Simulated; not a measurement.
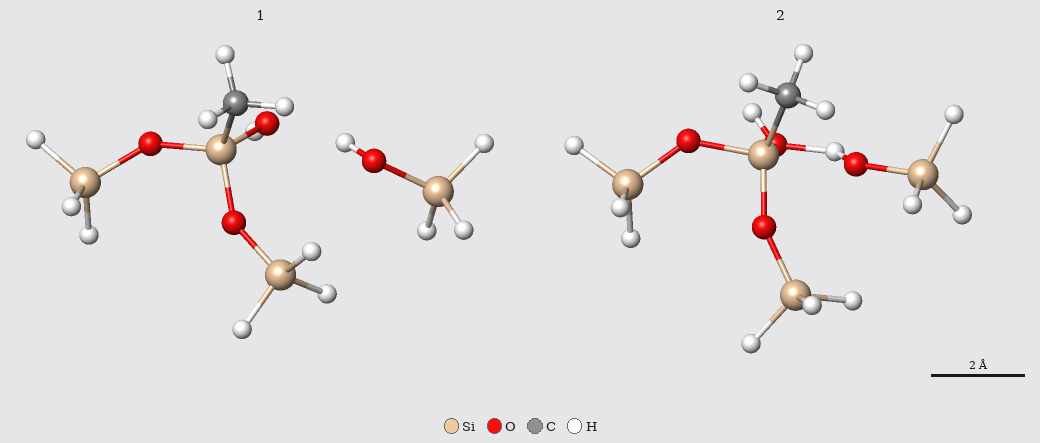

Two geometries of CH14O4Si4 (started from a transition state, displaced along its imaginary mode), drawn at one scale. One is the start of a relaxation, the other its converged end. A ball-and-stick model, seen face on.

Method: RKS PBE0-D4/def2-TZVP. Settings: force threshold 0.005 eV/Å; at most 200 steps.

**Which of the two is the end point?**

Structure 1 is the relaxed one. The largest move after the best rigid fit is that of an H atom, 1.83 Å. By element the largest moves are H 1.83 Å, O 1.11 Å, Si 1.02 Å, C 0.81 Å. Among the contacts that change: O–Si 2.086 → 3.319 Å, H–Si 2.049 → 2.749 Å, H–O 1.344 → 1.851 Å, O–Si 1.723 → 1.655 Å. Bond angles that change, for instance: Si–O–H 146.9° → 118.8°, C–Si–O 121.4° → 107.2°, O–Si–O 94.3° → 107.2°. Among other motions, groups turn about O–Si by about 75°, O–Si by about 75°, O–Si by about 30°. Over 49 geometry steps the energy falls by 1.229 eV. Largest force component: 3.9 eV/Å at the start, 0.0041 eV/Å at the end.

Timing: the PBE0-D4/def2-TZVP run behind this (23 atoms in its input) took 1.9 min (wall time) on one NVIDIA H100 GPU, with 4 threads of AMD EPYC 7R13. The host and GPU were shared, so the time is rough. The program was a development build.
